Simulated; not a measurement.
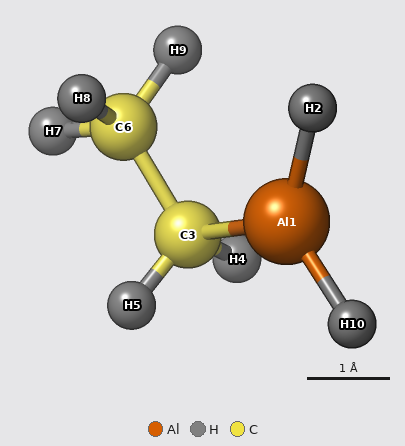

**Figure 1.** The input geometry (ball-and-stick view, seen at a tilt; atoms are numbered from 1 in the order of the input). Sticks mark near contacts. Bond lengths as drawn: Al–C 2.00 Å, Al–H 1.58 to 1.60 Å, C–C 1.54 Å and C–H 1.13 to 1.22 Å.

# Molecular dynamics, with input and output: C$_{2}$H$_{7}$Al (part 1 of 3)

The run: molecular dynamics of C$_{2}$H$_{7}$Al. Method and program: RKS PBE/def2-SVP.

It belongs to a series of runs on one base structure; here: dynamics from the last frame of an earlier run. Figures and captions count atoms from 1; the log counts them from 0 in places.

## Log
```
Engine: dft, aarch64-unknown-linux-gnu
Functional definition: PBE
  parameter kappa = 0.804
  parameter beta = 0.06672455060314922
  exchange = pbe_x(kappa = kappa, mu = beta*pi^2/3)
  correlation = pbe_c(beta = beta)
915 factors; their error is unknown
mean field evaluation 1: about -8763.7612 eV, gradient 5.9e1 eV
mean field evaluation 2: about -8740.9759 eV, gradient 1.0e2 eV
mean field evaluation 4: about -8773.2052 eV, gradient 2.7e0 eV
mean field evaluation 8: about -8773.2375 eV, gradient 5.6e-2 eV
mean field evaluation 16: about -8773.1924 eV, gradient 1.2e-5 eV
mean field -8773.19241988 eV, -322.4088747470 hartree, gradient 1.2e-5 eV, S^2 0.000000; 0 other end points of the search recorded, 0 dependent functions left out
the calculation of the forces begins
reference -8773.19245788 eV, -322.4088761438 hartree; 16, 16 occupied and 65, 65 virtual orbitals, 915 factors
md step     0: t =     0.00 fs  T =   500.0 K  F+E_penalty+E_count = -8773.19241988 eV  E_kin = 0.517040 eV  conserved = -8772.67537988 eV  (25 SCF iters)
these checks for a lower state are left out or cut short: starts, cluster_reference, orbital_swaps, neighbouring_geometries, increment
915 factors; their error is unknown
mean field -8773.19855915 eV, -322.4091003613 hartree, gradient 1.1e-5 eV, S^2 0.000000; 0 other end points of the search recorded, 0 dependent functions left out
the calculation of the forces begins
reference -8773.19859715 eV, -322.4091017577 hartree; 16, 16 occupied and 65, 65 virtual orbitals, 915 factors
md step     1: t =     0.25 fs  T =   505.9 K  F+E_penalty+E_count = -8773.19855915 eV  E_kin = 0.523177 eV  conserved = -8772.67538232 eV  (29 SCF iters)
[... from here on the SCF iterations and repeated set-up lines of each step are left out, up to the last step ...]
md step     2: t =     0.50 fs  T =   514.5 K  F+E_penalty+E_count = -8773.20745836 eV  E_kin = 0.532070 eV  conserved = -8772.67538841 eV  (29 SCF iters)
md step     3: t =     0.75 fs  T =   525.7 K  F+E_penalty+E_count = -8773.21902240 eV  E_kin = 0.543624 eV  conserved = -8772.67539825 eV  (29 SCF iters)
md step     4: t =     1.00 fs  T =   539.3 K  F+E_penalty+E_count = -8773.23309687 eV  E_kin = 0.557685 eV  conserved = -8772.67541192 eV  (29 SCF iters)
md step     5: t =     1.25 fs  T =   555.1 K  F+E_penalty+E_count = -8773.24946716 eV  E_kin = 0.574038 eV  conserved = -8772.67542946 eV  (29 SCF iters)
md step     6: t =     1.50 fs  T =   572.9 K  F+E_penalty+E_count = -8773.26785813 eV  E_kin = 0.592407 eV  conserved = -8772.67545088 eV  (29 SCF iters)
md step     7: t =     1.75 fs  T =   592.3 K  F+E_penalty+E_count = -8773.28793452 eV  E_kin = 0.612458 eV  conserved = -8772.67547614 eV  (29 SCF iters)
md step     8: t =     2.00 fs  T =   612.9 K  F+E_penalty+E_count = -8773.30930233 eV  E_kin = 0.633797 eV  conserved = -8772.67550510 eV  (29 SCF iters)
md step     9: t =     2.25 fs  T =   634.4 K  F+E_penalty+E_count = -8773.33151132 eV  E_kin = 0.655974 eV  conserved = -8772.67553758 eV  (29 SCF iters)
md step    10: t =     2.50 fs  T =   656.1 K  F+E_penalty+E_count = -8773.35405893 eV  E_kin = 0.678486 eV  conserved = -8772.67557325 eV  (29 SCF iters)
md step    11: t =     2.75 fs  T =   677.7 K  F+E_penalty+E_count = -8773.37639581 eV  E_kin = 0.700784 eV  conserved = -8772.67561164 eV  (29 SCF iters)
md step    12: t =     3.00 fs  T =   698.5 K  F+E_penalty+E_count = -8773.39793352 eV  E_kin = 0.722281 eV  conserved = -8772.67565230 eV  (28 SCF iters)
md step    13: t =     3.25 fs  T =   717.9 K  F+E_penalty+E_count = -8773.41805381 eV  E_kin = 0.742359 eV  conserved = -8772.67569451 eV  (29 SCF iters)
md step    14: t =     3.50 fs  T =   735.3 K  F+E_penalty+E_count = -8773.43612058 eV  E_kin = 0.760383 eV  conserved = -8772.67573727 eV  (29 SCF iters)
md step    15: t =     3.75 fs  T =   750.1 K  F+E_penalty+E_count = -8773.45149439 eV  E_kin = 0.775715 eV  conserved = -8772.67577962 eV  (29 SCF iters)
md step    16: t =     4.00 fs  T =   761.8 K  F+E_penalty+E_count = -8773.46354894 eV  E_kin = 0.787729 eV  conserved = -8772.67582038 eV  (29 SCF iters)
md step    17: t =     4.25 fs  T =   769.6 K  F+E_penalty+E_count = -8773.47169001 eV  E_kin = 0.795832 eV  conserved = -8772.67585822 eV  (27 SCF iters)
md step    18: t =     4.50 fs  T =   773.1 K  F+E_penalty+E_count = -8773.47537632 eV  E_kin = 0.799485 eV  conserved = -8772.67589173 eV  (29 SCF iters)
md step    19: t =     4.75 fs  T =   771.9 K  F+E_penalty+E_count = -8773.47414188 eV  E_kin = 0.798222 eV  conserved = -8772.67591950 eV  (29 SCF iters)
md step    20: t =     5.00 fs  T =   765.6 K  F+E_penalty+E_count = -8773.46761851 eV  E_kin = 0.791679 eV  conserved = -8772.67593984 eV  (29 SCF iters)
md step    21: t =     5.25 fs  T =   753.9 K  F+E_penalty+E_count = -8773.45555930 eV  E_kin = 0.779608 eV  conserved = -8772.67595151 eV  (29 SCF iters)
md step    22: t =     5.50 fs  T =   736.8 K  F+E_penalty+E_count = -8773.43785942 eV  E_kin = 0.761906 eV  conserved = -8772.67595319 eV  (29 SCF iters)
md step    23: t =     5.75 fs  T =   714.3 K  F+E_penalty+E_count = -8773.41457516 eV  E_kin = 0.738631 eV  conserved = -8772.67594386 eV  (29 SCF iters)
md step    24: t =     6.00 fs  T =   686.6 K  F+E_penalty+E_count = -8773.38593864 eV  E_kin = 0.710016 eV  conserved = -8772.67592283 eV  (29 SCF iters)
md step    25: t =     6.25 fs  T =   654.2 K  F+E_penalty+E_count = -8773.35236731 eV  E_kin = 0.676477 eV  conserved = -8772.67588984 eV  (29 SCF iters)
md step    26: t =     6.50 fs  T =   617.6 K  F+E_penalty+E_count = -8773.31446649 eV  E_kin = 0.638621 eV  conserved = -8772.67584508 eV  (29 SCF iters)
md step    27: t =     6.75 fs  T =   577.6 K  F+E_penalty+E_count = -8773.27302438 eV  E_kin = 0.597235 eV  conserved = -8772.67578938 eV  (29 SCF iters)
md step    28: t =     7.00 fs  T =   535.0 K  F+E_penalty+E_count = -8773.22899800 eV  E_kin = 0.553274 eV  conserved = -8772.67572401 eV  (29 SCF iters)
md step    29: t =     7.25 fs  T =   491.1 K  F+E_penalty+E_count = -8773.18349059 eV  E_kin = 0.507840 eV  conserved = -8772.67565103 eV  (29 SCF iters)
md step    30: t =     7.50 fs  T =   446.9 K  F+E_penalty+E_count = -8773.13771922 eV  E_kin = 0.462146 eV  conserved = -8772.67557292 eV  (29 SCF iters)
md step    31: t =     7.75 fs  T =   403.7 K  F+E_penalty+E_count = -8773.09297451 eV  E_kin = 0.417482 eV  conserved = -8772.67549264 eV  (29 SCF iters)
md step    32: t =     8.00 fs  T =   362.8 K  F+E_penalty+E_count = -8773.05057285 eV  E_kin = 0.375159 eV  conserved = -8772.67541358 eV  (29 SCF iters)
md step    33: t =     8.25 fs  T =   325.4 K  F+E_penalty+E_count = -8773.01180299 eV  E_kin = 0.336464 eV  conserved = -8772.67533924 eV  (29 SCF iters)
md step    34: t =     8.50 fs  T =   292.6 K  F+E_penalty+E_count = -8772.97786994 eV  E_kin = 0.302597 eV  conserved = -8772.67527328 eV  (29 SCF iters)
md step    35: t =     8.75 fs  T =   265.6 K  F+E_penalty+E_count = -8772.94983838 eV  E_kin = 0.274619 eV  conserved = -8772.67521910 eV  (29 SCF iters)
md step    36: t =     9.00 fs  T =   245.0 K  F+E_penalty+E_count = -8772.92857957 eV  E_kin = 0.253400 eV  conserved = -8772.67517964 eV  (26 SCF iters)
md step    37: t =     9.25 fs  T =   231.7 K  F+E_penalty+E_count = -8772.91472542 eV  E_kin = 0.239568 eV  conserved = -8772.67515717 eV  (29 SCF iters)
md step    38: t =     9.50 fs  T =   225.8 K  F+E_penalty+E_count = -8772.90863295 eV  E_kin = 0.233480 eV  conserved = -8772.67515308 eV  (21 SCF iters)
md step    39: t =     9.75 fs  T =   227.4 K  F+E_penalty+E_count = -8772.91036252 eV  E_kin = 0.235195 eV  conserved = -8772.67516783 eV  (21 SCF iters)
md step    40: t =    10.00 fs  T =   236.4 K  F+E_penalty+E_count = -8772.91967187 eV  E_kin = 0.244471 eV  conserved = -8772.67520076 eV  (21 SCF iters)
md step    41: t =    10.25 fs  T =   252.2 K  F+E_penalty+E_count = -8772.93602703 eV  E_kin = 0.260777 eV  conserved = -8772.67525006 eV  (29 SCF iters)
md step    42: t =    10.50 fs  T =   274.0 K  F+E_penalty+E_count = -8772.95863000 eV  E_kin = 0.283317 eV  conserved = -8772.67531303 eV  (29 SCF iters)
md step    43: t =    10.75 fs  T =   300.8 K  F+E_penalty+E_count = -8772.98646090 eV  E_kin = 0.311075 eV  conserved = -8772.67538622 eV  (29 SCF iters)
md step    44: t =    11.00 fs  T =   331.6 K  F+E_penalty+E_count = -8773.01833203 eV  E_kin = 0.342866 eV  conserved = -8772.67546593 eV  (29 SCF iters)
md step    45: t =    11.25 fs  T =   365.0 K  F+E_penalty+E_count = -8773.05294824 eV  E_kin = 0.377401 eV  conserved = -8772.67554764 eV  (29 SCF iters)
md step    46: t =    11.50 fs  T =   399.7 K  F+E_penalty+E_count = -8773.08897238 eV  E_kin = 0.413345 eV  conserved = -8772.67562760 eV  (29 SCF iters)
md step    47: t =    11.75 fs  T =   434.6 K  F+E_penalty+E_count = -8773.12508700 eV  E_kin = 0.449385 eV  conserved = -8772.67570222 eV  (27 SCF iters)
md step    48: t =    12.00 fs  T =   468.3 K  F+E_penalty+E_count = -8773.16005148 eV  E_kin = 0.484283 eV  conserved = -8772.67576852 eV  (29 SCF iters)
md step    49: t =    12.25 fs  T =   499.9 K  F+E_penalty+E_count = -8773.19275005 eV  E_kin = 0.516926 eV  conserved = -8772.67582421 eV  (29 SCF iters)
md step    50: t =    12.50 fs  T =   528.4 K  F+E_penalty+E_count = -8773.22222896 eV  E_kin = 0.546361 eV  conserved = -8772.67586765 eV  (29 SCF iters)
md step    51: t =    12.75 fs  T =   553.0 K  F+E_penalty+E_count = -8773.24772203 eV  E_kin = 0.571824 eV  conserved = -8772.67589820 eV  (29 SCF iters)
md step    52: t =    13.00 fs  T =   573.2 K  F+E_penalty+E_count = -8773.26866400 eV  E_kin = 0.592748 eV  conserved = -8772.67591580 eV  (29 SCF iters)
md step    53: t =    13.25 fs  T =   588.7 K  F+E_penalty+E_count = -8773.28469313 eV  E_kin = 0.608772 eV  conserved = -8772.67592099 eV  (29 SCF iters)
md step    54: t =    13.50 fs  T =   599.3 K  F+E_penalty+E_count = -8773.29564451 eV  E_kin = 0.619730 eV  conserved = -8772.67591484 eV  (30 SCF iters)
md step    55: t =    13.75 fs  T =   605.0 K  F+E_penalty+E_count = -8773.30153548 eV  E_kin = 0.625637 eV  conserved = -8772.67589860 eV  (26 SCF iters)
md step    56: t =    14.00 fs  T =   606.0 K  F+E_penalty+E_count = -8773.30254591 eV  E_kin = 0.626672 eV  conserved = -8772.67587392 eV  (30 SCF iters)
md step    57: t =    14.25 fs  T =   602.6 K  F+E_penalty+E_count = -8773.29899459 eV  E_kin = 0.623152 eV  conserved = -8772.67584264 eV  (29 SCF iters)
md step    58: t =    14.50 fs  T =   595.2 K  F+E_penalty+E_count = -8773.29131298 eV  E_kin = 0.615507 eV  conserved = -8772.67580608 eV  (30 SCF iters)
md step    59: t =    14.75 fs  T =   584.3 K  F+E_penalty+E_count = -8773.28002047 eV  E_kin = 0.604254 eV  conserved = -8772.67576606 eV  (30 SCF iters)
md step    60: t =    15.00 fs  T =   570.5 K  F+E_penalty+E_count = -8773.26569831 eV  E_kin = 0.589974 eV  conserved = -8772.67572406 eV  (30 SCF iters)
md step    61: t =    15.25 fs  T =   554.4 K  F+E_penalty+E_count = -8773.24896651 eV  E_kin = 0.573285 eV  conserved = -8772.67568141 eV  (30 SCF iters)
md step    62: t =    15.50 fs  T =   536.5 K  F+E_penalty+E_count = -8773.23046249 eV  E_kin = 0.554823 eV  conserved = -8772.67563927 eV  (29 SCF iters)
md step    63: t =    15.75 fs  T =   517.6 K  F+E_penalty+E_count = -8773.21082254 eV  E_kin = 0.535224 eV  conserved = -8772.67559861 eV  (30 SCF iters)
md step    64: t =    16.00 fs  T =   498.1 K  F+E_penalty+E_count = -8773.19066589 eV  E_kin = 0.515106 eV  conserved = -8772.67556022 eV  (30 SCF iters)
md step    65: t =    16.25 fs  T =   478.7 K  F+E_penalty+E_count = -8773.17058146 eV  E_kin = 0.495057 eV  conserved = -8772.67552468 eV  (29 SCF iters)
md step    66: t =    16.50 fs  T =   459.9 K  F+E_penalty+E_count = -8773.15111754 eV  E_kin = 0.475625 eV  conserved = -8772.67549253 eV  (29 SCF iters)
md step    67: t =    16.75 fs  T =   442.2 K  F+E_penalty+E_count = -8773.13277322 eV  E_kin = 0.457309 eV  conserved = -8772.67546408 eV  (29 SCF iters)
md step    68: t =    17.00 fs  T =   426.0 K  F+E_penalty+E_count = -8773.11599261 eV  E_kin = 0.440553 eV  conserved = -8772.67543956 eV  (29 SCF iters)
md step    69: t =    17.25 fs  T =   411.7 K  F+E_penalty+E_count = -8773.10116049 eV  E_kin = 0.425741 eV  conserved = -8772.67541907 eV  (30 SCF iters)
md step    70: t =    17.50 fs  T =   399.6 K  F+E_penalty+E_count = -8773.08859980 eV  E_kin = 0.413197 eV  conserved = -8772.67540265 eV  (30 SCF iters)
md step    71: t =    17.75 fs  T =   389.9 K  F+E_penalty+E_count = -8773.07857035 eV  E_kin = 0.403180 eV  conserved = -8772.67539028 eV  (30 SCF iters)
md step    72: t =    18.00 fs  T =   382.8 K  F+E_penalty+E_count = -8773.07126872 eV  E_kin = 0.395887 eV  conserved = -8772.67538187 eV  (30 SCF iters)
md step    73: t =    18.25 fs  T =   378.6 K  F+E_penalty+E_count = -8773.06682869 eV  E_kin = 0.391452 eV  conserved = -8772.67537709 eV  (27 SCF iters)
md step    74: t =    18.50 fs  T =   377.1 K  F+E_penalty+E_count = -8773.06532373 eV  E_kin = 0.389947 eV  conserved = -8772.67537624 eV  (30 SCF iters)
md step    75: t =    18.75 fs  T =   378.5 K  F+E_penalty+E_count = -8773.06676748 eV  E_kin = 0.391389 eV  conserved = -8772.67537893 eV  (30 SCF iters)
md step    76: t =    19.00 fs  T =   382.7 K  F+E_penalty+E_count = -8773.07111720 eV  E_kin = 0.395732 eV  conserved = -8772.67538496 eV  (29 SCF iters)
md step    77: t =    19.25 fs  T =   389.6 K  F+E_penalty+E_count = -8773.07827623 eV  E_kin = 0.402882 eV  conserved = -8772.67539408 eV  (30 SCF iters)
md step    78: t =    19.50 fs  T =   399.1 K  F+E_penalty+E_count = -8773.08809723 eV  E_kin = 0.412691 eV  conserved = -8772.67540622 eV  (29 SCF iters)
md step    79: t =    19.75 fs  T =   411.0 K  F+E_penalty+E_count = -8773.10038512 eV  E_kin = 0.424964 eV  conserved = -8772.67542111 eV  (28 SCF iters)
md step    80: t =    20.00 fs  T =   425.0 K  F+E_penalty+E_count = -8773.11490094 eV  E_kin = 0.439462 eV  conserved = -8772.67543870 eV  (29 SCF iters)
md step    81: t =    20.25 fs  T =   440.9 K  F+E_penalty+E_count = -8773.13136452 eV  E_kin = 0.455906 eV  conserved = -8772.67545817 eV  (29 SCF iters)
md step    82: t =    20.50 fs  T =   458.4 K  F+E_penalty+E_count = -8773.14946038 eV  E_kin = 0.473981 eV  conserved = -8772.67547987 eV  (29 SCF iters)
md step    83: t =    20.75 fs  T =   477.1 K  F+E_penalty+E_count = -8773.16883986 eV  E_kin = 0.493337 eV  conserved = -8772.67550333 eV  (29 SCF iters)
md step    84: t =    21.00 fs  T =   496.7 K  F+E_penalty+E_count = -8773.18912664 eV  E_kin = 0.513598 eV  conserved = -8772.67552828 eV  (29 SCF iters)
md step    85: t =    21.25 fs  T =   516.8 K  F+E_penalty+E_count = -8773.20992133 eV  E_kin = 0.534367 eV  conserved = -8772.67555445 eV  (28 SCF iters)
md step    86: t =    21.50 fs  T =   536.9 K  F+E_penalty+E_count = -8773.23080648 eV  E_kin = 0.555225 eV  conserved = -8772.67558143 eV  (29 SCF iters)
md step    87: t =    21.75 fs  T =   556.8 K  F+E_penalty+E_count = -8773.25135239 eV  E_kin = 0.575743 eV  conserved = -8772.67560890 eV  (29 SCF iters)
md step    88: t =    22.00 fs  T =   575.9 K  F+E_penalty+E_count = -8773.27112296 eV  E_kin = 0.595486 eV  conserved = -8772.67563649 eV  (29 SCF iters)
md step    89: t =    22.25 fs  T =   593.8 K  F+E_penalty+E_count = -8773.28968222 eV  E_kin = 0.614018 eV  conserved = -8772.67566376 eV  (29 SCF iters)
md step    90: t =    22.50 fs  T =   610.1 K  F+E_penalty+E_count = -8773.30660119 eV  E_kin = 0.630911 eV  conserved = -8772.67569029 eV  (29 SCF iters)
md step    91: t =    22.75 fs  T =   624.5 K  F+E_penalty+E_count = -8773.32146528 eV  E_kin = 0.645750 eV  conserved = -8772.67571557 eV  (28 SCF iters)
md step    92: t =    23.00 fs  T =   636.5 K  F+E_penalty+E_count = -8773.33388206 eV  E_kin = 0.658143 eV  conserved = -8772.67573916 eV  (27 SCF iters)
md step    93: t =    23.25 fs  T =   645.7 K  F+E_penalty+E_count = -8773.34348935 eV  E_kin = 0.667729 eV  conserved = -8772.67576050 eV  (29 SCF iters)
md step    94: t =    23.50 fs  T =   652.0 K  F+E_penalty+E_count = -8773.34996356 eV  E_kin = 0.674185 eV  conserved = -8772.67577903 eV  (28 SCF iters)
md step    95: t =    23.75 fs  T =   654.9 K  F+E_penalty+E_count = -8773.35302854 eV  E_kin = 0.677234 eV  conserved = -8772.67579422 eV  (29 SCF iters)
md step    96: t =    24.00 fs  T =   654.4 K  F+E_penalty+E_count = -8773.35246426 eV  E_kin = 0.676659 eV  conserved = -8772.67580557 eV  (29 SCF iters)
md step    97: t =    24.25 fs  T =   650.1 K  F+E_penalty+E_count = -8773.34811553 eV  E_kin = 0.672303 eV  conserved = -8772.67581247 eV  (29 SCF iters)
md step    98: t =    24.50 fs  T =   642.2 K  F+E_penalty+E_count = -8773.33990093 eV  E_kin = 0.664087 eV  conserved = -8772.67581437 eV  (29 SCF iters)
md step    99: t =    24.75 fs  T =   630.5 K  F+E_penalty+E_count = -8773.32782140 eV  E_kin = 0.652010 eV  conserved = -8772.67581094 eV  (29 SCF iters)
md step   100: t =    25.00 fs  T =   615.2 K  F+E_penalty+E_count = -8773.31196723 eV  E_kin = 0.636166 eV  conserved = -8772.67580125 eV  (29 SCF iters)
md step   101: t =    25.25 fs  T =   596.4 K  F+E_penalty+E_count = -8773.29252651 eV  E_kin = 0.616741 eV  conserved = -8772.67578528 eV  (29 SCF iters)
md step   102: t =    25.50 fs  T =   574.4 K  F+E_penalty+E_count = -8773.26978911 eV  E_kin = 0.594027 eV  conserved = -8772.67576256 eV  (29 SCF iters)
md step   103: t =    25.75 fs  T =   549.7 K  F+E_penalty+E_count = -8773.24415105 eV  E_kin = 0.568418 eV  conserved = -8772.67573316 eV  (29 SCF iters)
md step   104: t =    26.00 fs  T =   522.6 K  F+E_penalty+E_count = -8773.21611451 eV  E_kin = 0.540417 eV  conserved = -8772.67569717 eV  (30 SCF iters)
md step   105: t =    26.25 fs  T =   493.8 K  F+E_penalty+E_count = -8773.18628507 eV  E_kin = 0.510630 eV  conserved = -8772.67565497 eV  (30 SCF iters)
md step   106: t =    26.50 fs  T =   463.9 K  F+E_penalty+E_count = -8773.15536436 eV  E_kin = 0.479757 eV  conserved = -8772.67560732 eV  (30 SCF iters)
md step   107: t =    26.75 fs  T =   433.8 K  F+E_penalty+E_count = -8773.12413756 eV  E_kin = 0.448582 eV  conserved = -8772.67555531 eV  (30 SCF iters)
md step   108: t =    27.00 fs  T =   404.2 K  F+E_penalty+E_count = -8773.09345516 eV  E_kin = 0.417955 eV  conserved = -8772.67550043 eV  (30 SCF iters)
md step   109: t =    27.25 fs  T =   376.0 K  F+E_penalty+E_count = -8773.06420892 eV  E_kin = 0.388764 eV  conserved = -8772.67544456 eV  (29 SCF iters)
md step   110: t =    27.50 fs  T =   350.0 K  F+E_penalty+E_count = -8773.03730192 eV  E_kin = 0.361912 eV  conserved = -8772.67538964 eV  (30 SCF iters)
md step   111: t =    27.75 fs  T =   327.1 K  F+E_penalty+E_count = -8773.01361465 eV  E_kin = 0.338276 eV  conserved = -8772.67533831 eV  (28 SCF iters)
md step   112: t =    28.00 fs  T =   308.2 K  F+E_penalty+E_count = -8772.99396680 eV  E_kin = 0.318674 eV  conserved = -8772.67529324 eV  (30 SCF iters)
md step   113: t =    28.25 fs  T =   293.8 K  F+E_penalty+E_count = -8772.97907798 eV  E_kin = 0.303821 eV  conserved = -8772.67525671 eV  (30 SCF iters)
md step   114: t =    28.50 fs  T =   284.6 K  F+E_penalty+E_count = -8772.96953051 eV  E_kin = 0.294300 eV  conserved = -8772.67523072 eV  (22 SCF iters)
md step   115: t =    28.75 fs  T =   280.9 K  F+E_penalty+E_count = -8772.96573646 eV  E_kin = 0.290519 eV  conserved = -8772.67521702 eV  (21 SCF iters)
md step   116: t =    29.00 fs  T =   283.0 K  F+E_penalty+E_count = -8772.96791121 eV  E_kin = 0.292695 eV  conserved = -8772.67521657 eV  (22 SCF iters)
md step   117: t =    29.25 fs  T =   290.9 K  F+E_penalty+E_count = -8772.97605746 eV  E_kin = 0.300828 eV  conserved = -8772.67522992 eV  (22 SCF iters)
md step   118: t =    29.50 fs  T =   304.3 K  F+E_penalty+E_count = -8772.98995949 eV  E_kin = 0.314703 eV  conserved = -8772.67525656 eV  (22 SCF iters)
md step   119: t =    29.75 fs  T =   322.9 K  F+E_penalty+E_count = -8773.00919042 eV  E_kin = 0.333895 eV  conserved = -8772.67529517 eV  (29 SCF iters)
md step   120: t =    30.00 fs  T =   346.0 K  F+E_penalty+E_count = -8773.03313127 eV  E_kin = 0.357787 eV  conserved = -8772.67534392 eV  (28 SCF iters)
md step   121: t =    30.25 fs  T =   372.9 K  F+E_penalty+E_count = -8773.06099991 eV  E_kin = 0.385600 eV  conserved = -8772.67540035 eV  (29 SCF iters)
md step   122: t =    30.50 fs  T =   402.7 K  F+E_penalty+E_count = -8773.09188888 eV  E_kin = 0.416427 eV  conserved = -8772.67546174 eV  (28 SCF iters)
md step   123: t =    30.75 fs  T =   434.5 K  F+E_penalty+E_count = -8773.12480810 eV  E_kin = 0.449283 eV  conserved = -8772.67552526 eV  (29 SCF iters)
md step   124: t =    31.00 fs  T =   467.2 K  F+E_penalty+E_count = -8773.15872969 eV  E_kin = 0.483142 eV  conserved = -8772.67558801 eV  (29 SCF iters)
md step   125: t =    31.25 fs  T =   499.9 K  F+E_penalty+E_count = -8773.19263233 eV  E_kin = 0.516985 eV  conserved = -8772.67564748 eV  (29 SCF iters)
md step   126: t =    31.50 fs  T =   531.7 K  F+E_penalty+E_count = -8773.22554137 eV  E_kin = 0.549840 eV  conserved = -8772.67570154 eV  (29 SCF iters)
md step   127: t =    31.75 fs  T =   561.7 K  F+E_penalty+E_count = -8773.25656338 eV  E_kin = 0.580815 eV  conserved = -8772.67574846 eV  (29 SCF iters)
md step   128: t =    32.00 fs  T =   589.1 K  F+E_penalty+E_count = -8773.28491359 eV  E_kin = 0.609126 eV  conserved = -8772.67578710 eV  (29 SCF iters)
```

Timing: the PBE/def2-SVP dynamics run behind this (10 atoms in its input) took 4.3 min of wall time on 2 threads of Arm Neoverse V2, with a peak memory of 0.1 GiB. Launch command: `dft run input.yaml --threads 2 --pin off --max-ram 3072MiB --backend cpu --events-out ev --progress --plain --runs-dir out`. The host was shared with other jobs. The program was a development build.
